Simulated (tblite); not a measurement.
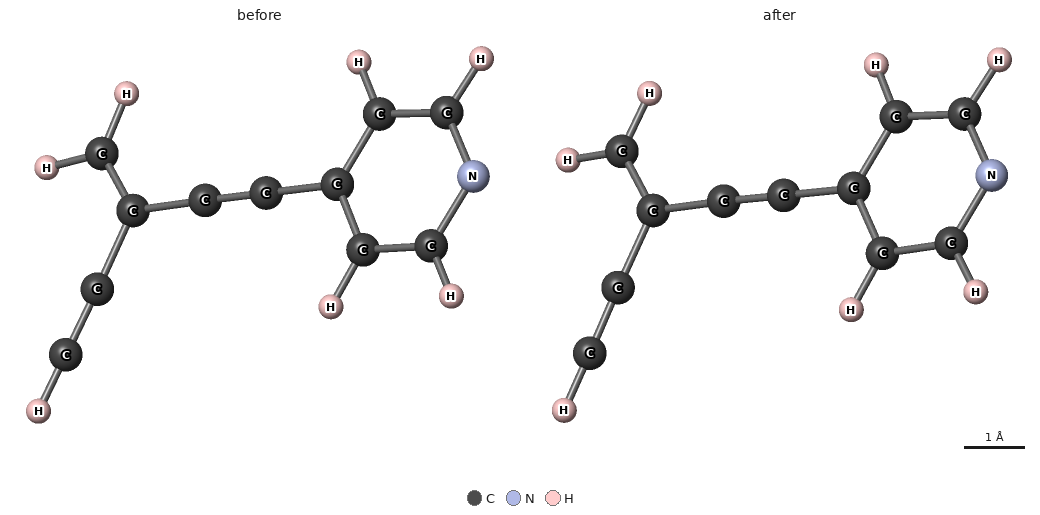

The structure of C11H7N before (left) and after (right) a relaxation, at one scale.

Style: ball-and-stick. Shown at a tilt.

Method: tblite 0.8.0, GFN2-xTB geometry optimisation, gas phase. 

Question: Describe what moved and what it gained.

Answer: The largest move after the best rigid fit is that of an H atom, 0.13 Å. Largest moves by element: H 0.13 Å, C 0.09 Å, N 0.05 Å. Some distances before and after: C–N 1.361 → 1.323 Å, C–C 1.308 → 1.339 Å, C–C 1.449 → 1.421 Å, C–C 1.433 → 1.410 Å. Among the angles between lasting bonds that change: C–C–H 117.2° → 121.3°, N–C–C 120.1° → 123.7°, N–C–H 118.8° → 115.5°. Over 47 geometry steps the energy falls by 6.27 kcal/mol. Cost: 0.39 s on 1 thread of Arm Neoverse V1, on a shared host.
